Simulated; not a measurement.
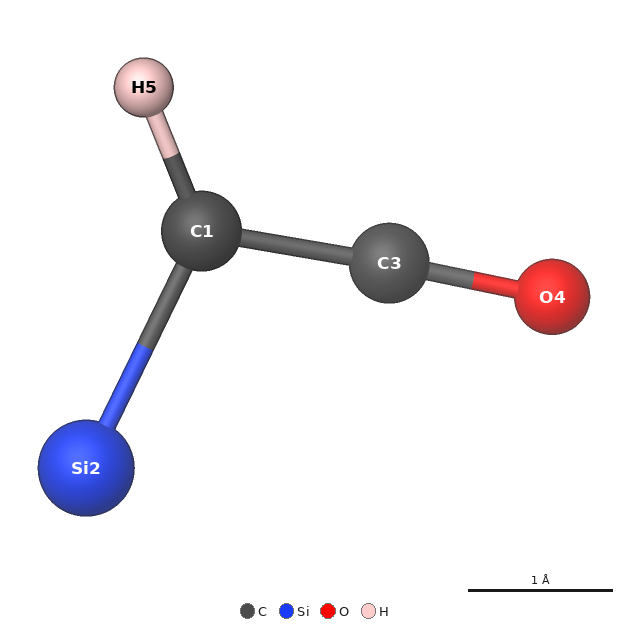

Orthographic view. Distant atoms are faded towards the background colour. State: neutral, doublet. The computed structure is the end point of a PBE-D4/def2-SVP optimisation. No frequency run is at hand to confirm it as a minimum.

Give the geometry as a Z-matrix, atoms in numerical order, with these reference atoms: 2 to 1; 3 to 1, 2; 4 to 3, 2, 1; 5 to 1, 3, 2.

```
C  
Si   1   1.845
C    1   1.344   2   104.8
O    3   1.175   2   133.5   1   180.0
H    1   1.105   3   122.8   2   180.0
```

Timing: the run behind this (5 atoms in its input) needed 14 s on 2 threads of Intel Xeon 6975P-C. The host was shared, and the program was a development build.
